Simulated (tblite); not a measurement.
Run report: C₂H₅S₂ (charge +1), frequency calculation

- system: C₂H₅S₂, charge +1
- method: GFN2-xTB harmonic vibrations, gas phase (tblite 0.8.0)

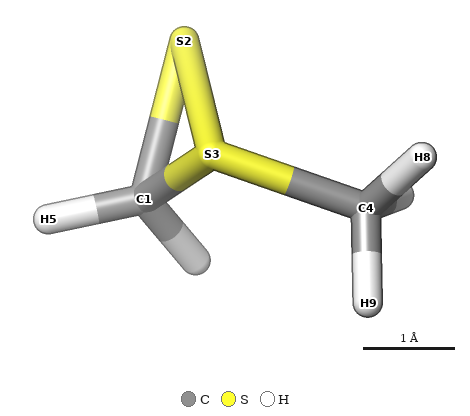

Figure 1. The structure (stick view, seen at a tilt; atoms are numbered from 1 in the order of the input). Bond lengths as drawn: C–H 1.09 Å, C–S 1.80 to 1.81 Å and S–S 2.05 Å.

### Input file
```
{"job": {"kind": "ir", "xc": "GFN2-xTB", "basis": "xTB"}, "charge": 1, "multiplicity": 1}
C      1.113311     0.340540    -0.321274
S      1.106021    -0.199549     1.399882
S     -0.325080     0.993086     0.543797
C     -1.649031    -0.133356     0.027059
H      1.869605     1.070091    -0.593248
H      0.928474    -0.410399    -1.082637
H     -1.295604    -1.158540    -0.033153
H     -2.451211    -0.063340     0.757990
H     -2.021054     0.200323    -0.938952
```

The first line tells a small driver script what to run in tblite; the rest is the geometry in Å.

Machine: 1 CPU thread, shared host.

Command:
```bash
OMP_NUM_THREADS=1 python <driver script> task.json out
```

### Output
```
mode    cm-1     km/mol
  1     116.7      0.02
  2     208.2      3.42
  3     266.5      0.93
  4     496.8      1.76
  5     596.7      0.24
  6     695.8     30.06
  7     846.0      0.48
  8     859.8      6.95
  9     868.3      0.67
 10     915.6     13.98
 11     951.0     13.06
 12     999.3      0.62
 13    1314.6     17.47
 14    1367.0     12.08
 15    1390.1     13.93
 16    1408.6     23.30
 17    3026.9     18.15
 18    3042.5     18.40
 19    3046.8     25.02
 20    3051.7     15.40
 21    3059.0      7.14
ZPE 170.635  H(298)-E 187.308  G(298)-E 94.890 kJ/mol  S 309.97 J/(mol K)
```

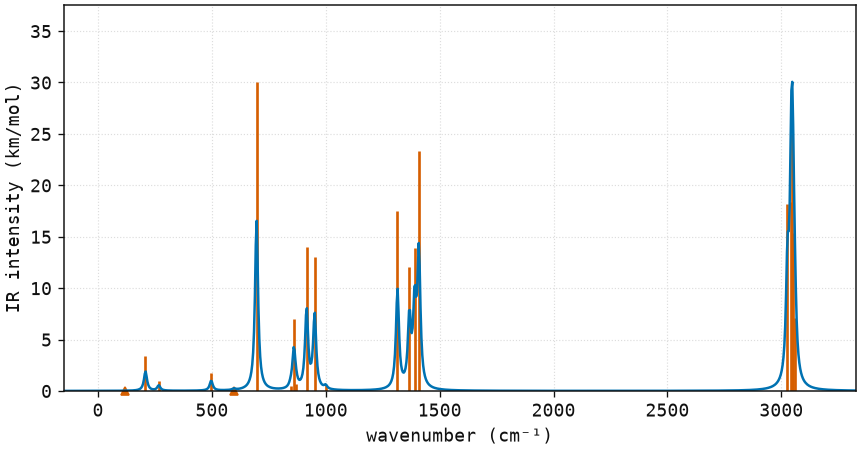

Figure 2. Harmonic infrared spectrum, unscaled: sticks (degenerate modes added up, dark ones marked on the axis) with a Lorentzian envelope of 16 cm⁻¹ full width, scaled to the tallest stick. 21 modes from 117 to 3059 cm⁻¹, none imaginary. The strongest line is at 696 cm⁻¹ (30 km/mol).

### Summary

| quantity | value |
| --- | --- |
| outcome | converged |
| total energy | −349.5184 eV |
| zero-point energy | 40.7830 kcal/mol |
| peak memory | 0.49 GiB |

The GFN2-xTB harmonic vibrations run behind this (9 atoms in its input) took 0.19 s (wall time) on one thread of AMD EPYC 9R45. The machine was shared with other jobs, which can slow a run.
